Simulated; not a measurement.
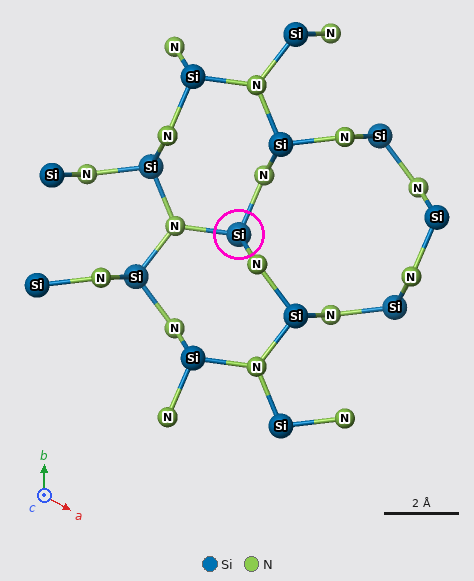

Perfect Si₃N₄. The picture is a ball-and-stick view of the atoms within 6.0 Å of one point, in a slice 4.2 Å thick across the line of sight, seen along the c axis.

Method: DFT, PBEsol, PAW, plane waves. Set-up: plane-wave cutoff 420 eV; k-point mesh 1 × 1 × 1; mesh shifted by (0.25, 0.25, 0.25); no spin polarisation. Fermi-Dirac smearing of 0.01 eV. A uniform background neutralises the charged cell. The axes drawn are those of the host's conventional cell.

A silicon atom is replaced by scandium at the ringed place, in charge state −1. The supercell has 42 sites, and the atoms are relaxed at the host's cell.

> Predict the relaxed surroundings of the defect.

In the host the Si atom has 4 N at 1.74 Å; the Sc atom ends with 4 N at 1.96 to 1.99 Å. Of the host's atoms, a nitrogen atom moves furthest from its site, by 0.28 Å. The Sc atom itself moves 0.16 Å from where it was put.

The relaxed defect, seen from the same direction:

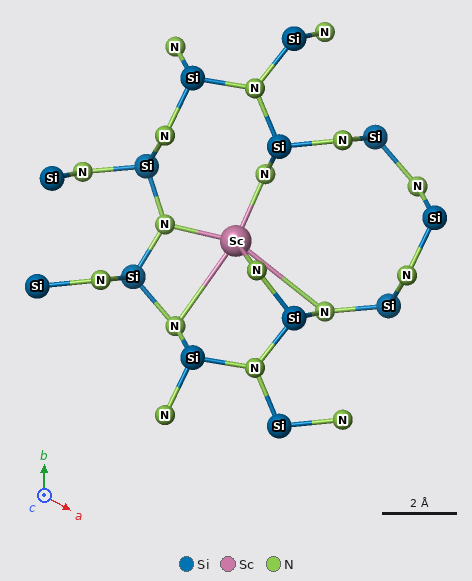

Limits of the set-up: the periodic images lie only 7.6 Å apart, so the values are limited by the cell's size; the cell is charged, on a uniform background, and energies carry no finite-size correction.

The PBEsol relaxation behind this (42 atoms in its input) took 3.1 s (wall time) on one NVIDIA GB200 GPU, with 8 threads of Arm Neoverse V2. Command: `dft run in.yaml --threads 8 --pin off --max-ram 118750MiB --runs-dir r --events-out ev --progress --plain --backend cuda --devices 0, --max-vram 170GiB`. The machine was shared with other jobs. The program was a development build.
